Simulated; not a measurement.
**TiMoSe4: one candidate of a structure search**

Where does this trial cell of TiMoSe4 go when cell and atoms are let free?

Method: DFT PBE, scalar-relativistic, plane waves, PAW.

1 further run of the same task is left out (it didn't finish).

## (1) The system as given

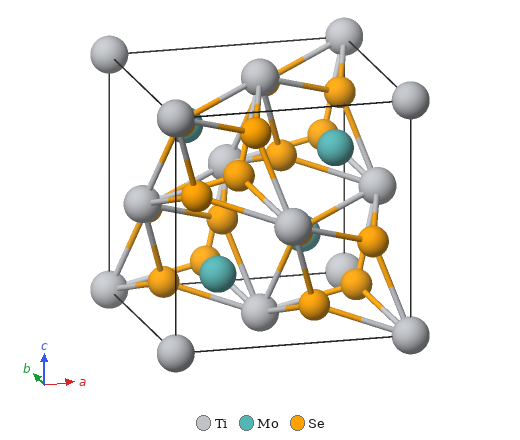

The starting structure, seen slightly off an axis (titanium light grey, molybdenum teal, selenium orange). Atoms on the faces are drawn again on the opposite ones. The cell drawn here is the conventional one.

Coordinates:

```
CELL_PARAMETERS angstrom
0.00000 4.08641 4.08641
4.08641 0.00000 4.08641
4.08641 4.08641 0.00000
ATOMIC_POSITIONS crystal
Ti 0.00000 0.00000 0.00000
Mo 0.75000 0.75000 0.75000
Se 0.37500 0.37500 0.87500
Se 0.37500 0.87500 0.37500
Se 0.87500 0.37500 0.37500
Se 0.37500 0.37500 0.37500
```

Recipe of the guess: species swapped into a database cell of MgInCu4 (F-43m, No. 216), with Ti on the Mg sites, Mo on the In sites and Se on the Cu sites. Its size is a rough estimate.

## (2) The guess as it stands, on a coarse mesh

Contents of input.yaml:

```yaml
crystal:
  lattice:
    - [0.0, 4.0864139, 4.0864139]
    - [4.0864139, 0.0, 4.0864139]
    - [4.0864139, 4.0864139, 0.0]
  atoms:
    - { symbol: Ti, position: [0.0, 0.0, 0.0], spin: 1.0 }
    - { symbol: Mo, position: [0.75, 0.75, 0.75], spin: 1.0 }
    - { symbol: Se, position: [0.375, 0.375, 0.875] }
    - { symbol: Se, position: [0.375, 0.875, 0.375] }
    - { symbol: Se, position: [0.875, 0.375, 0.375] }
    - { symbol: Se, position: [0.375, 0.375, 0.375] }
basis:
  ecutwfc: 420
kpoints:
  mp_grid: { grid: [4, 4, 4] }
hamiltonian:
  xc: pbe
scf:
  occupations: { method: gaussian, width: 0.1 }
  lower_state_search: "off"
output:
  forces: true
  stress: true
  eigenvalues: true
  populations: true
magnetization:
  spin_polarized: true
```

Command:

```console
$ dft run input.yaml --threads 1 --pin off --max-ram 2560MiB --backend cpu --events-out ev --progress --plain --runs-dir out
```

The program printed:

```text
[... 66 lines left out ...]
SCF 1 converged in 30 iterations: F = -29325.543753 eV  dr2 = 2.48e-8
SCF converged after 30 iterations
an eigenvalue changed by more than its tolerance at an iteration that met the thresholds in force, so the SCF went on 2 times, its first undamped step at iteration 28: the last check found none over its tolerance
Magnetization: 1.7521 μB (45.8760 up, 44.1240 down)
Absolute magnetization: 5.3331 μB (∫|ρ↑−ρ↓|, with the PAW one-centre terms)
Spin contamination: 1.8278 ħ² per cell (⟨S²⟩ above its minimum at these occupations)
Per-site moments (μB) at R_I (Å): [(-1.5921708535187016, 1.397663607078017), (3.2063646423116308, 1.397663607078017), (-0.004356480070946166, 1.1919315290127988), (-0.004356480070946052, 1.1919315290127988), (-0.00435648007094611, 1.1919315290127988), (-0.004356480070946168, 1.1919315290127988)]
Free energy (F): -29325.543753 eV
Harris-Foulkes:  -29325.543753 eV  (|F-HF|=2.30e-8)
Internal energy: -29325.497364 eV  (E = F + TS)
E sigma→0 (E₀):  -29325.520558 eV
Entropy (-TS):   -0.046389 eV (-7.731 meV/atom)
Fermi energy:    10.843450 eV
--- Per-component energies (eV) ---
  E_band       = -1799.457065
  E_kinetic    = 1173.629582
  E_local      = -11276.077949  (includes V_loc(G=0)·N_el)
  E_nonlocal   = -2215.895781
  E_hartree    = 5350.838553
  E_xc         = -689.569714
  E_vxc        = -732.484466  (∫ρ·V_xc dr)
  E_paw        = -11900.628668  (= ΣΔE_a)
  E_vpaw       = 549.697423  (= ΣTr[D̂ρ^β])
  E_aug_tail   = -0.002212  (compensation charges beyond the density's cutoff)
  E_ewald      = -9767.791176
  E_smearing   = -0.046389  (= −TS)
  E_closure    = -0.000000  (closes the sum)
  Σ components = -29325.543753   (vs F -29325.543753, Δ=0.00e0)
--- Forces (eV/Å), atoms counted from 1 ---
  atom   1  Ti    -0.00000000     0.00000000     0.00000000
  atom   2  Mo     0.00000000    -0.00000000     0.00000000
  atom   3  Se    -0.00635439    -0.00635439     0.00635439
  atom   4  Se    -0.00635439     0.00635439    -0.00635439
  atom   5  Se     0.00635439    -0.00635439    -0.00635439
  atom   6  Se     0.00635439     0.00635439     0.00635439
  max |Σ_I F_I| component: 1.56e-17 eV/Å
--- Stress (GPa, compression-positive) ---
       -4.148932       0.000000       0.000000
        0.000000      -4.148932      -0.000000
        0.000000      -0.000000      -4.148932
  P = ⅓ Tr σ = -4.1489 GPa (-41.489 kbar)
--- Band table (eV; the first three rows and the last of 16) ---
  k-point 0 ↑: bands = ["-50.8563", "-45.9168", "-37.8662", "-37.8515", "-37.8515", "-37.8515", "-37.8341", "-37.8341", "-37.8302", "-37.8302", "-37.8302", "-37.8156", "-37.8156", "-37.8156", "-37.7483", "-37.7483", "-37.7483", "-37.7466", "-37.7466", "-37.7432", "-37.7432", "-37.7432", "-25.0480", "-25.0480", "-25.0480", "-22.1800", "-22.1800", "-22.1800", "-5.0636", "-1.5939", "-1.5939", "-1.5939", "3.0069", "5.1693", "5.1693", "5.1693", "6.2053", "6.2053", "9.1050", "9.8278", "9.8278", "9.8278", "10.6411", "10.6411", "11.7358", "11.7358", "11.7358", "12.2492", "12.2492", "12.2492", "12.5145", "12.5145", "13.0878", "13.0878", "13.0878", "13.3588"]
  k-point 1 ↑: bands = ["-50.8563", "-45.9168", "-37.8645", "-37.8523", "-37.8510", "-37.8510", "-37.8331", "-37.8331", "-37.8311", "-37.8292", "-37.8292", "-37.8179", "-37.8179", "-37.8156", "-37.7483", "-37.7479", "-37.7479", "-37.7465", "-37.7465", "-37.7439", "-37.7439", "-37.7432", "-25.0481", "-25.0480", "-25.0480", "-22.1802", "-22.1800", "-22.1800", "-4.8173", "-2.2867", "-1.6386", "-1.6386", "3.7409", "5.3982", "5.4757", "5.4757", "6.5112", "6.5112", "9.3365", "9.3365", "9.5063", "9.9829", "10.4035", "10.4035", "10.8356", "10.8356", "10.9239", "11.7696", "11.9759", "12.1829", "12.1829", "12.4861", "12.4861", "13.0376", "13.0376", "13.4726"]
  k-point 2 ↑: bands = ["-50.8563", "-45.9168", "-37.8623", "-37.8535", "-37.8506", "-37.8506", "-37.8325", "-37.8325", "-37.8321", "-37.8264", "-37.8264", "-37.8217", "-37.8217", "-37.8156", "-37.7483", "-37.7474", "-37.7474", "-37.7461", "-37.7461", "-37.7449", "-37.7449", "-37.7432", "-25.0482", "-25.0480", "-25.0480", "-22.1803", "-22.1800", "-22.1800", "-4.4324", "-3.0155", "-1.6817", "-1.6817", "4.0219", "5.7154", "5.7154", "6.9238", "7.5635", "7.5635", "8.0077", "8.0077", "8.2544", "9.2147", "10.0143", "10.0143", "10.5435", "10.5435", "10.9544", "11.8042", "11.9115", "11.9115", "12.4503", "12.6563", "12.6563", "13.0681", "13.0681", "13.7786"]
  k-point 7 ↓: bands = ["-48.8790", "-47.3139", "-37.8566", "-37.8566", "-37.8483", "-37.8483", "-37.8317", "-37.8317", "-37.8274", "-37.8274", "-37.8228", "-37.8228", "-37.8188", "-37.8188", "-37.7487", "-37.7487", "-37.7475", "-37.7475", "-37.7466", "-37.7465", "-37.7453", "-37.7453", "-23.5777", "-23.5777", "-23.5771", "-22.8447", "-22.8441", "-22.8440", "-3.7753", "-3.7688", "-1.7881", "-1.7856", "5.6182", "5.6575", "5.7771", "5.8981", "7.6802", "7.7301", "8.0609", "8.0999", "9.8416", "10.0303", "10.5433", "10.5670", "10.6807", "10.8103", "11.2073", "11.2353", "11.3037", "11.7898", "12.4372", "12.4723", "12.6449", "12.9871", "14.2284", "14.2863"]
--- Löwdin populations: 6 sites ---
  site symbol       q [e]    m [muB]
     0     Ti     11.3305    -1.8344
     1     Mo     13.7387     3.6062
     2     Se     16.1313    -0.0022
     3     Se     16.1313    -0.0022
     4     Se     16.1313    -0.0022
     5     Se     16.1313    -0.0022
  spilling = 0.004505 (of n_electrons = 90.000000)
```

Wall time 46 s (1 thread of Intel Xeon Platinum 8259CL at 2.50GHz (Skylake/Cascade Lake), shared host); peak memory 0.46 GiB.

Per atom:

```csv
atom,moment in the atom's sphere (μB),Löwdin electrons
Ti1,-1.59,11.33
Mo2,3.21,13.74
Se3,0.00,16.13
Se4,0.00,16.13
Se5,0.00,16.13
Se6,0.00,16.13
```

The Löwdin counts miss 0.41 of the 90 electrons, which the atomic orbitals do not span, so they are no charges.

The probe gives pressure -4.1 GPa, largest force 0.01 eV/Å, gap on this mesh none (metal). A cheap, loose relaxation comes first.

(Part 1 of 3 ends here.)
